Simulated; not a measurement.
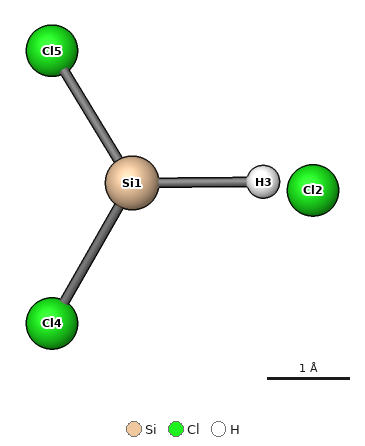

*The starting structure (ball-and-stick view, seen at a tilt; atoms are numbered from 1 in the order of the input).*

Bond lengths as drawn: Cl–Si 2.07 Å and H–Si 1.62 Å.

# SiHCl3: molecular dynamics (part 1 of 3)

SiHCl3, computed with RKS B3LYP/def2-SVP.

It belongs to a series of runs on one base structure; here: dynamics from the highest image of the converged band. Figures and captions count atoms from 1; the log counts them from 0 in places.

## Input
```yaml
crystal:
  periodic: [false, false, false]
  atoms:
    - { symbol: Si, position_ang: [0.200975, 0.0, -0.4994] }
    - { symbol: Cl, position_ang: [1.157757, 0.0, 1.885625] }
    - { symbol: H, position_ang: [1.598627, 0.0, 0.309857] }
    - { symbol: Cl, position_ang: [-1.018279, 1.671663, -0.522141] }
    - { symbol: Cl, position_ang: [-1.01828, -1.671663, -0.522142] }
basis:
  gaussian: { orbitals: def2-SVP }
hamiltonian:
  xc: b3lyp
md:
  timestep: 0.5
  n_steps: 200
  ensemble: nve
  temperature: 100.0
  initial_velocities: maxwell_boltzmann
  seed: 3186
```

Run on 1 thread of Arm Neoverse V1, 24 GiB of memory available, shared host.

Launched with:
```bash
dft run input.yaml --threads 1 --pin off --max-ram 2048MiB --backend cpu --events-out ev --progress --plain --runs-dir out
```

## Output
```
Engine: dft, aarch64-unknown-linux-gnu
Functional definition: B3LYP
  parameter a0 = 0.2
  parameter ax = 0.72
  parameter ac = 0.81
  exchange = (1 - a0 - ax)*slater_x + ax*b88_x + a0*exact_x
  correlation = (1 - ac)*vwn_rpa_c + ac*lyp_c
747 factors; integrals over basis functions are off by at most 2.1e-4 eV
mean field evaluation 1: about -45449.2150 eV, gradient 1.8e1 eV
mean field evaluation 2: about -45446.1697 eV, gradient 3.6e1 eV
mean field evaluation 4: about -45450.2828 eV, gradient 1.6e0 eV
mean field evaluation 8: about -45450.2916 eV, gradient 1.4e-2 eV
mean field -45450.29161833 eV, -1670.2674096596 hartree, gradient 4.8e-5 eV, S^2 0.000000; 0 other end points of the search recorded, 0 dependent functions left out
the calculation of the forces begins
reference -45450.29183670 eV, -1670.2674176844 hartree; 33, 33 occupied and 44, 44 virtual orbitals, 747 factors
md step     0: t =     0.00 fs  T =   100.0 K  F+E_penalty+E_count = -45450.29161833 eV  E_kin = 0.038778 eV  conserved = -45450.25284033 eV  (26 SCF iters)
these checks for a lower state are left out or cut short: starts, cluster_reference, orbital_swaps, neighbouring_geometries, increment
747 factors; integrals over basis functions are off by at most 2.1e-4 eV
mean field evaluation 16: about -45450.2911 eV, gradient 1.9e-1 eV
mean field -45450.29148879 eV, -1670.2674048988 hartree, gradient 1.3e-5 eV, S^2 0.000000; 0 other end points of the search recorded, 0 dependent functions left out
the calculation of the forces begins
reference -45450.29170717 eV, -1670.2674129245 hartree; 33, 33 occupied and 44, 44 virtual orbitals, 747 factors
md step     1: t =     0.50 fs  T =    99.7 K  F+E_penalty+E_count = -45450.29148879 eV  E_kin = 0.038649 eV  conserved = -45450.25284016 eV  (23 SCF iters)
[... from here on the SCF iterations and repeated set-up lines of each step are left out, up to the last step ...]
md step     2: t =     1.00 fs  T =    98.8 K  F+E_penalty+E_count = -45450.29116650 eV  E_kin = 0.038327 eV  conserved = -45450.25283976 eV  (23 SCF iters)
md step     3: t =     1.50 fs  T =    97.5 K  F+E_penalty+E_count = -45450.29065832 eV  E_kin = 0.037819 eV  conserved = -45450.25283914 eV  (23 SCF iters)
md step     4: t =     2.00 fs  T =    95.8 K  F+E_penalty+E_count = -45450.28997443 eV  E_kin = 0.037136 eV  conserved = -45450.25283832 eV  (23 SCF iters)
md step     5: t =     2.50 fs  T =    93.6 K  F+E_penalty+E_count = -45450.28912807 eV  E_kin = 0.036291 eV  conserved = -45450.25283735 eV  (23 SCF iters)
md step     6: t =     3.00 fs  T =    91.0 K  F+E_penalty+E_count = -45450.28813502 eV  E_kin = 0.035299 eV  conserved = -45450.25283625 eV  (23 SCF iters)
md step     7: t =     3.50 fs  T =    88.1 K  F+E_penalty+E_count = -45450.28701314 eV  E_kin = 0.034178 eV  conserved = -45450.25283505 eV  (23 SCF iters)
md step     8: t =     4.00 fs  T =    85.0 K  F+E_penalty+E_count = -45450.28578176 eV  E_kin = 0.032948 eV  conserved = -45450.25283379 eV  (23 SCF iters)
md step     9: t =     4.50 fs  T =    81.6 K  F+E_penalty+E_count = -45450.28446116 eV  E_kin = 0.031629 eV  conserved = -45450.25283249 eV  (23 SCF iters)
md step    10: t =     5.00 fs  T =    78.0 K  F+E_penalty+E_count = -45450.28307223 eV  E_kin = 0.030241 eV  conserved = -45450.25283143 eV  (23 SCF iters)
md step    11: t =     5.50 fs  T =    74.3 K  F+E_penalty+E_count = -45450.28163514 eV  E_kin = 0.028805 eV  conserved = -45450.25283016 eV  (23 SCF iters)
md step    12: t =     6.00 fs  T =    70.5 K  F+E_penalty+E_count = -45450.28017025 eV  E_kin = 0.027341 eV  conserved = -45450.25282895 eV  (23 SCF iters)
md step    13: t =     6.50 fs  T =    66.7 K  F+E_penalty+E_count = -45450.27869703 eV  E_kin = 0.025869 eV  conserved = -45450.25282778 eV  (22 SCF iters)
md step    14: t =     7.00 fs  T =    62.9 K  F+E_penalty+E_count = -45450.27723410 eV  E_kin = 0.024407 eV  conserved = -45450.25282666 eV  (23 SCF iters)
md step    15: t =     7.50 fs  T =    59.2 K  F+E_penalty+E_count = -45450.27579924 eV  E_kin = 0.022974 eV  conserved = -45450.25282559 eV  (22 SCF iters)
md step    16: t =     8.00 fs  T =    55.7 K  F+E_penalty+E_count = -45450.27440957 eV  E_kin = 0.021585 eV  conserved = -45450.25282454 eV  (23 SCF iters)
md step    17: t =     8.50 fs  T =    52.2 K  F+E_penalty+E_count = -45450.27308175 eV  E_kin = 0.020258 eV  conserved = -45450.25282350 eV  (23 SCF iters)
md step    18: t =     9.00 fs  T =    49.0 K  F+E_penalty+E_count = -45450.27183235 eV  E_kin = 0.019010 eV  conserved = -45450.25282244 eV  (23 SCF iters)
md step    19: t =     9.50 fs  T =    46.0 K  F+E_penalty+E_count = -45450.27067834 eV  E_kin = 0.017857 eV  conserved = -45450.25282133 eV  (23 SCF iters)
md step    20: t =    10.00 fs  T =    43.4 K  F+E_penalty+E_count = -45450.26963752 eV  E_kin = 0.016817 eV  conserved = -45450.25282013 eV  (23 SCF iters)
md step    21: t =    10.50 fs  T =    41.0 K  F+E_penalty+E_count = -45450.26872907 eV  E_kin = 0.015910 eV  conserved = -45450.25281883 eV  (23 SCF iters)
md step    22: t =    11.00 fs  T =    39.1 K  F+E_penalty+E_count = -45450.26797403 eV  E_kin = 0.015157 eV  conserved = -45450.25281738 eV  (26 SCF iters)
md step    23: t =    11.50 fs  T =    37.6 K  F+E_penalty+E_count = -45450.26739577 eV  E_kin = 0.014580 eV  conserved = -45450.25281576 eV  (23 SCF iters)
md step    24: t =    12.00 fs  T =    36.6 K  F+E_penalty+E_count = -45450.26702021 eV  E_kin = 0.014206 eV  conserved = -45450.25281376 eV  (22 SCF iters)
md step    25: t =    12.50 fs  T =    36.3 K  F+E_penalty+E_count = -45450.26687695 eV  E_kin = 0.014065 eV  conserved = -45450.25281174 eV  (23 SCF iters)
md step    26: t =    13.00 fs  T =    36.6 K  F+E_penalty+E_count = -45450.26699837 eV  E_kin = 0.014189 eV  conserved = -45450.25280952 eV  (23 SCF iters)
md step    27: t =    13.50 fs  T =    37.7 K  F+E_penalty+E_count = -45450.26742066 eV  E_kin = 0.014614 eV  conserved = -45450.25280703 eV  (22 SCF iters)
md step    28: t =    14.00 fs  T =    39.7 K  F+E_penalty+E_count = -45450.26818393 eV  E_kin = 0.015380 eV  conserved = -45450.25280429 eV  (24 SCF iters)
md step    29: t =    14.50 fs  T =    42.6 K  F+E_penalty+E_count = -45450.26933254 eV  E_kin = 0.016531 eV  conserved = -45450.25280123 eV  (23 SCF iters)
md step    30: t =    15.00 fs  T =    46.7 K  F+E_penalty+E_count = -45450.27091556 eV  E_kin = 0.018118 eV  conserved = -45450.25279784 eV  (23 SCF iters)
md step    31: t =    15.50 fs  T =    52.1 K  F+E_penalty+E_count = -45450.27298754 eV  E_kin = 0.020194 eV  conserved = -45450.25279403 eV  (23 SCF iters)
md step    32: t =    16.00 fs  T =    58.8 K  F+E_penalty+E_count = -45450.27560958 eV  E_kin = 0.022820 eV  conserved = -45450.25278971 eV  (23 SCF iters)
md step    33: t =    16.50 fs  T =    67.2 K  F+E_penalty+E_count = -45450.27885088 eV  E_kin = 0.026066 eV  conserved = -45450.25278476 eV  (22 SCF iters)
md step    34: t =    17.00 fs  T =    77.4 K  F+E_penalty+E_count = -45450.28279088 eV  E_kin = 0.030012 eV  conserved = -45450.25277899 eV  (23 SCF iters)
md step    35: t =    17.50 fs  T =    89.6 K  F+E_penalty+E_count = -45450.28752202 eV  E_kin = 0.034750 eV  conserved = -45450.25277220 eV  (23 SCF iters)
md step    36: t =    18.00 fs  T =   104.2 K  F+E_penalty+E_count = -45450.29315325 eV  E_kin = 0.040389 eV  conserved = -45450.25276413 eV  (23 SCF iters)
md step    37: t =    18.50 fs  T =   121.4 K  F+E_penalty+E_count = -45450.29981413 eV  E_kin = 0.047060 eV  conserved = -45450.25275436 eV  (23 SCF iters)
md step    38: t =    19.00 fs  T =   141.6 K  F+E_penalty+E_count = -45450.30766020 eV  E_kin = 0.054917 eV  conserved = -45450.25274280 eV  (23 SCF iters)
md step    39: t =    19.50 fs  T =   165.4 K  F+E_penalty+E_count = -45450.31687787 eV  E_kin = 0.064149 eV  conserved = -45450.25272897 eV  (23 SCF iters)
md step    40: t =    20.00 fs  T =   193.4 K  F+E_penalty+E_count = -45450.32769080 eV  E_kin = 0.074978 eV  conserved = -45450.25271252 eV  (26 SCF iters)
md step    41: t =    20.50 fs  T =   226.1 K  F+E_penalty+E_count = -45450.34036597 eV  E_kin = 0.087673 eV  conserved = -45450.25269313 eV  (26 SCF iters)
md step    42: t =    21.00 fs  T =   264.5 K  F+E_penalty+E_count = -45450.35521959 eV  E_kin = 0.102549 eV  conserved = -45450.25267051 eV  (25 SCF iters)
md step    43: t =    21.50 fs  T =   309.4 K  F+E_penalty+E_count = -45450.37262264 eV  E_kin = 0.119978 eV  conserved = -45450.25264470 eV  (25 SCF iters)
md step    44: t =    22.00 fs  T =   362.0 K  F+E_penalty+E_count = -45450.39300406 eV  E_kin = 0.140389 eV  conserved = -45450.25261516 eV  (25 SCF iters)
md step    45: t =    22.50 fs  T =   423.6 K  F+E_penalty+E_count = -45450.41685430 eV  E_kin = 0.164272 eV  conserved = -45450.25258235 eV  (25 SCF iters)
md step    46: t =    23.00 fs  T =   495.6 K  F+E_penalty+E_count = -45450.44472354 eV  E_kin = 0.192177 eV  conserved = -45450.25254669 eV  (24 SCF iters)
md step    47: t =    23.50 fs  T =   579.5 K  F+E_penalty+E_count = -45450.47721766 eV  E_kin = 0.224709 eV  conserved = -45450.25250890 eV  (25 SCF iters)
md step    48: t =    24.00 fs  T =   677.0 K  F+E_penalty+E_count = -45450.51498900 eV  E_kin = 0.262519 eV  conserved = -45450.25247014 eV  (24 SCF iters)
md step    49: t =    24.50 fs  T =   789.9 K  F+E_penalty+E_count = -45450.55872111 eV  E_kin = 0.306289 eV  conserved = -45450.25243218 eV  (24 SCF iters)
md step    50: t =    25.00 fs  T =   919.9 K  F+E_penalty+E_count = -45450.60910453 eV  E_kin = 0.356708 eV  conserved = -45450.25239675 eV  (24 SCF iters)
md step    51: t =    25.50 fs  T =  1068.7 K  F+E_penalty+E_count = -45450.66680577 eV  E_kin = 0.414437 eV  conserved = -45450.25236888 eV  (24 SCF iters)
md step    52: t =    26.00 fs  T =  1238.0 K  F+E_penalty+E_count = -45450.73241493 eV  E_kin = 0.480062 eV  conserved = -45450.25235252 eV  (24 SCF iters)
md step    53: t =    26.50 fs  T =  1428.7 K  F+E_penalty+E_count = -45450.80638369 eV  E_kin = 0.554030 eV  conserved = -45450.25235402 eV  (25 SCF iters)
md step    54: t =    27.00 fs  T =  1641.5 K  F+E_penalty+E_count = -45450.88893934 eV  E_kin = 0.636559 eV  conserved = -45450.25238068 eV  (24 SCF iters)
md step    55: t =    27.50 fs  T =  1876.2 K  F+E_penalty+E_count = -45450.97998301 eV  E_kin = 0.727543 eV  conserved = -45450.25244036 eV  (25 SCF iters)
md step    56: t =    28.00 fs  T =  2131.2 K  F+E_penalty+E_count = -45451.07898210 eV  E_kin = 0.826441 eV  conserved = -45450.25254076 eV  (24 SCF iters)
md step    57: t =    28.50 fs  T =  2403.9 K  F+E_penalty+E_count = -45451.18487271 eV  E_kin = 0.932187 eV  conserved = -45450.25268616 eV  (24 SCF iters)
md step    58: t =    29.00 fs  T =  2690.0 K  F+E_penalty+E_count = -45451.29600145 eV  E_kin = 1.043124 eV  conserved = -45450.25287706 eV  (24 SCF iters)
md step    59: t =    29.50 fs  T =  2983.7 K  F+E_penalty+E_count = -45451.41012528 eV  E_kin = 1.157018 eV  conserved = -45450.25310732 eV  (23 SCF iters)
md step    60: t =    30.00 fs  T =  3278.0 K  F+E_penalty+E_count = -45451.52449698 eV  E_kin = 1.271132 eV  conserved = -45450.25336524 eV  (23 SCF iters)
md step    61: t =    30.50 fs  T =  3564.9 K  F+E_penalty+E_count = -45451.63603829 eV  E_kin = 1.382407 eV  conserved = -45450.25363117 eV  (23 SCF iters)
md step    62: t =    31.00 fs  T =  3836.5 K  F+E_penalty+E_count = -45451.74159195 eV  E_kin = 1.487705 eV  conserved = -45450.25388684 eV  (23 SCF iters)
md step    63: t =    31.50 fs  T =  4085.0 K  F+E_penalty+E_count = -45451.83818539 eV  E_kin = 1.584072 eV  conserved = -45450.25411312 eV  (23 SCF iters)
md step    64: t =    32.00 fs  T =  4304.0 K  F+E_penalty+E_count = -45451.92328730 eV  E_kin = 1.668992 eV  conserved = -45450.25429490 eV  (23 SCF iters)
md step    65: t =    32.50 fs  T =  4488.6 K  F+E_penalty+E_count = -45451.99500977 eV  E_kin = 1.740588 eV  conserved = -45450.25442203 eV  (22 SCF iters)
md step    66: t =    33.00 fs  T =  4636.0 K  F+E_penalty+E_count = -45452.05223034 eV  E_kin = 1.797739 eV  conserved = -45450.25449131 eV  (22 SCF iters)
md step    67: t =    33.50 fs  T =  4745.2 K  F+E_penalty+E_count = -45452.09461647 eV  E_kin = 1.840110 eV  conserved = -45450.25450610 eV  (25 SCF iters)
md step    68: t =    34.00 fs  T =  4817.4 K  F+E_penalty+E_count = -45452.12256399 eV  E_kin = 1.868090 eV  conserved = -45450.25447358 eV  (23 SCF iters)
md step    69: t =    34.50 fs  T =  4855.0 K  F+E_penalty+E_count = -45452.13707743 eV  E_kin = 1.882673 eV  conserved = -45450.25440454 eV  (23 SCF iters)
md step    70: t =    35.00 fs  T =  4861.8 K  F+E_penalty+E_count = -45452.13960833 eV  E_kin = 1.885297 eV  conserved = -45450.25431139 eV  (23 SCF iters)
md step    71: t =    35.50 fs  T =  4842.1 K  F+E_penalty+E_count = -45452.13188140 eV  E_kin = 1.877676 eV  conserved = -45450.25420543 eV  (23 SCF iters)
md step    72: t =    36.00 fs  T =  4800.8 K  F+E_penalty+E_count = -45452.11573561 eV  E_kin = 1.861640 eV  conserved = -45450.25409532 eV  (28 SCF iters)
md step    73: t =    36.50 fs  T =  4742.4 K  F+E_penalty+E_count = -45452.09299496 eV  E_kin = 1.839006 eV  conserved = -45450.25398871 eV  (28 SCF iters)
md step    74: t =    37.00 fs  T =  4671.4 K  F+E_penalty+E_count = -45452.06536589 eV  E_kin = 1.811475 eV  conserved = -45450.25389131 eV  (28 SCF iters)
md step    75: t =    37.50 fs  T =  4591.7 K  F+E_penalty+E_count = -45452.03436372 eV  E_kin = 1.780557 eV  conserved = -45450.25380667 eV  (28 SCF iters)
md step    76: t =    38.00 fs  T =  4506.5 K  F+E_penalty+E_count = -45452.00126607 eV  E_kin = 1.747529 eV  conserved = -45450.25373749 eV  (28 SCF iters)
md step    77: t =    38.50 fs  T =  4418.5 K  F+E_penalty+E_count = -45451.96708590 eV  E_kin = 1.713402 eV  conserved = -45450.25368435 eV  (28 SCF iters)
md step    78: t =    39.00 fs  T =  4329.6 K  F+E_penalty+E_count = -45451.93256270 eV  E_kin = 1.678915 eV  conserved = -45450.25364804 eV  (28 SCF iters)
md step    79: t =    39.50 fs  T =  4240.9 K  F+E_penalty+E_count = -45451.89815653 eV  E_kin = 1.644528 eV  conserved = -45450.25362876 eV  (29 SCF iters)
md step    80: t =    40.00 fs  T =  4152.9 K  F+E_penalty+E_count = -45451.86404818 eV  E_kin = 1.610421 eV  conserved = -45450.25362697 eV  (29 SCF iters)
md step    81: t =    40.50 fs  T =  4065.4 K  F+E_penalty+E_count = -45451.83013827 eV  E_kin = 1.576496 eV  conserved = -45450.25364235 eV  (28 SCF iters)
md step    82: t =    41.00 fs  T =  3977.4 K  F+E_penalty+E_count = -45451.79604877 eV  E_kin = 1.542374 eV  conserved = -45450.25367520 eV  (28 SCF iters)
md step    83: t =    41.50 fs  T =  3887.2 K  F+E_penalty+E_count = -45451.76112312 eV  E_kin = 1.507397 eV  conserved = -45450.25372585 eV  (29 SCF iters)
md step    84: t =    42.00 fs  T =  3792.4 K  F+E_penalty+E_count = -45451.72442835 eV  E_kin = 1.470635 eV  conserved = -45450.25379379 eV  (29 SCF iters)
md step    85: t =    42.50 fs  T =  3690.0 K  F+E_penalty+E_count = -45451.68477097 eV  E_kin = 1.430894 eV  conserved = -45450.25387743 eV  (29 SCF iters)
md step    86: t =    43.00 fs  T =  3576.2 K  F+E_penalty+E_count = -45451.64073734 eV  E_kin = 1.386765 eV  conserved = -45450.25397190 eV  (25 SCF iters)
md step    87: t =    43.50 fs  T =  3447.1 K  F+E_penalty+E_count = -45451.59078794 eV  E_kin = 1.336721 eV  conserved = -45450.25406711 eV  (31 SCF iters)
md step    88: t =    44.00 fs  T =  3299.0 K  F+E_penalty+E_count = -45451.53344242 eV  E_kin = 1.279298 eV  conserved = -45450.25414414 eV  (30 SCF iters)
md step    89: t =    44.50 fs  T =  3129.2 K  F+E_penalty+E_count = -45451.46759964 eV  E_kin = 1.213426 eV  conserved = -45450.25417385 eV  (30 SCF iters)
md step    90: t =    45.00 fs  T =  2937.0 K  F+E_penalty+E_count = -45451.39301910 eV  E_kin = 1.138904 eV  conserved = -45450.25411496 eV  (29 SCF iters)
md step    91: t =    45.50 fs  T =  2725.9 K  F+E_penalty+E_count = -45451.31096066 eV  E_kin = 1.057036 eV  conserved = -45450.25392429 eV  (29 SCF iters)
md step    92: t =    46.00 fs  T =  2504.7 K  F+E_penalty+E_count = -45451.22485631 eV  E_kin = 0.971288 eV  conserved = -45450.25356797 eV  (29 SCF iters)
md step    93: t =    46.50 fs  T =  2289.2 K  F+E_penalty+E_count = -45451.14076978 eV  E_kin = 0.887720 eV  conserved = -45450.25304979 eV  (29 SCF iters)
md step    94: t =    47.00 fs  T =  2101.2 K  F+E_penalty+E_count = -45451.06724989 eV  E_kin = 0.814815 eV  conserved = -45450.25243463 eV  (29 SCF iters)
md step    95: t =    47.50 fs  T =  1966.0 K  F+E_penalty+E_count = -45451.01423906 eV  E_kin = 0.762386 eV  conserved = -45450.25185321 eV  (29 SCF iters)
md step    96: t =    48.00 fs  T =  1907.1 K  F+E_penalty+E_count = -45450.99100277 eV  E_kin = 0.739532 eV  conserved = -45450.25147078 eV  (29 SCF iters)
md step    97: t =    48.50 fs  T =  1939.7 K  F+E_penalty+E_count = -45451.00358892 eV  E_kin = 0.752167 eV  conserved = -45450.25142186 eV  (29 SCF iters)
md step    98: t =    49.00 fs  T =  2065.8 K  F+E_penalty+E_count = -45451.05280701 eV  E_kin = 0.801062 eV  conserved = -45450.25174463 eV  (29 SCF iters)
md step    99: t =    49.50 fs  T =  2272.8 K  F+E_penalty+E_count = -45451.13369399 eV  E_kin = 0.881336 eV  conserved = -45450.25235828 eV  (28 SCF iters)
md step   100: t =    50.00 fs  T =  2536.7 K  F+E_penalty+E_count = -45451.23678003 eV  E_kin = 0.983679 eV  conserved = -45450.25310098 eV  (28 SCF iters)
md step   101: t =    50.50 fs  T =  2828.3 K  F+E_penalty+E_count = -45451.35057831 eV  E_kin = 1.096776 eV  conserved = -45450.25380193 eV  (29 SCF iters)
md step   102: t =    51.00 fs  T =  3120.0 K  F+E_penalty+E_count = -45451.46422110 eV  E_kin = 1.209879 eV  conserved = -45450.25434237 eV  (29 SCF iters)
md step   103: t =    51.50 fs  T =  3390.2 K  F+E_penalty+E_count = -45451.56932102 eV  E_kin = 1.314644 eV  conserved = -45450.25467675 eV  (29 SCF iters)
md step   104: t =    52.00 fs  T =  3625.5 K  F+E_penalty+E_count = -45451.66071690 eV  E_kin = 1.405898 eV  conserved = -45450.25481933 eV  (26 SCF iters)
md step   105: t =    52.50 fs  T =  3820.4 K  F+E_penalty+E_count = -45451.73628966 eV  E_kin = 1.481475 eV  conserved = -45450.25481455 eV  (29 SCF iters)
md step   106: t =    53.00 fs  T =  3975.3 K  F+E_penalty+E_count = -45451.79626598 eV  E_kin = 1.541549 eV  conserved = -45450.25471676 eV  (28 SCF iters)
md step   107: t =    53.50 fs  T =  4094.6 K  F+E_penalty+E_count = -45451.84238131 eV  E_kin = 1.587810 eV  conserved = -45450.25457132 eV  (28 SCF iters)
md step   108: t =    54.00 fs  T =  4184.7 K  F+E_penalty+E_count = -45451.87715523 eV  E_kin = 1.622744 eV  conserved = -45450.25441121 eV  (28 SCF iters)
```

Time and hardware: the B3LYP/def2-SVP dynamics run behind this (5 atoms in its input) took 8.7 min on one thread of Arm Neoverse V1. The machine was shared, so the time is rough. The program was a development build.
